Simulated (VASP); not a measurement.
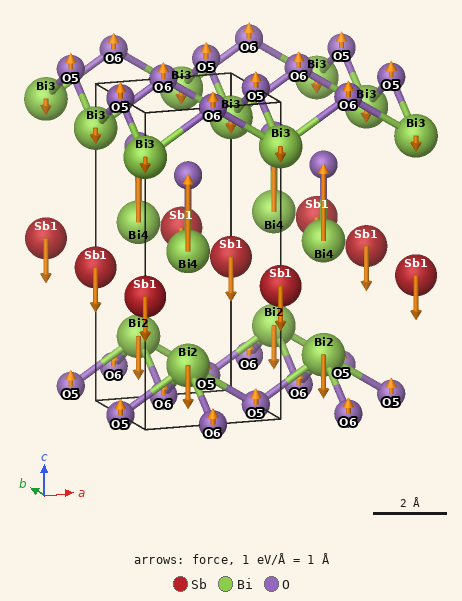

Starting geometry of crystalline Bi₃SbO₃ (a generated structure, set up in P4mm) with the computed forces as orange arrows. The picture is a ball-and-stick view of the cell of the calculation, repeated 2 × 2 × 1 with one cell outlined, seen slightly off an axis.

The run lets cell and atoms move.

Level of theory: VASP, Kohn-Sham DFT of a periodic cell, PBE, VASP PAW PBE potentials, recommended.

Input
```
ALGO = Fast
EDIFF = 1E-4
EDIFFG = -0.08
ENCUT = 520
GGA = PE
IBRION = 2
ISIF = 3
ISMEAR = 0
LASPH = True
LCHARG = False
LREAL = False
LWAVE = False
NELM = 60
NSW = 24
PREC = Normal
SIGMA = 0.15
```

Command:
```bash
cat potpaw_PBE.64/Sb/POTCAR potpaw_PBE.64/Bi_d/POTCAR potpaw_PBE.64/O/POTCAR > POTCAR
mpirun -np 1 vasp_std > vasp.out
```

Is this structure relaxed? If not, where do the atoms go?

Answer. It isn't relaxed: the largest force vector, on a Bi atom, is 2.21 eV/Å. The final displacements follow the starting forces only in part (cosine between the two patterns 0.78). The atom that moves furthest relative to the cell is the Sb atom (0.45 Å along −c). Largest moves by element: Sb 0.45 Å, Bi 0.34 Å, O 0.23 Å. The drawn cell changes as follows: a = b 4.000 → 3.930 Å (−1.7 %), c 9.000 → 9.493 Å (+5.5 %); the volume changes by +1.8 %. Some distances before and after: Bi–O 2.364 → 2.310 Å, Bi–O 2.160 → 2.167 Å. Among the angles between lasting bonds that change: O–Bi–O 115.6° → 112.6°, Bi–O–Bi 115.6° → 112.6°. The space group stays P4mm (No. 99). Over 22 geometry steps the energy falls by 125 meV per atom. Largest force component: 2.2 eV/Å at the start, 0.061 eV/Å at the end. The pressure goes from 2.71 to −0.08 GPa.

Limits of the set-up: without a dispersion correction the spacing of layers or molecules that only dispersion holds together is unreliable.

The PBE cell relaxation behind this (7 atoms in its input) took 4.4 min on one MPI rank of Intel Xeon Platinum 8488C (Sapphire Rapids). The host was shared with other jobs, which can slow a run.
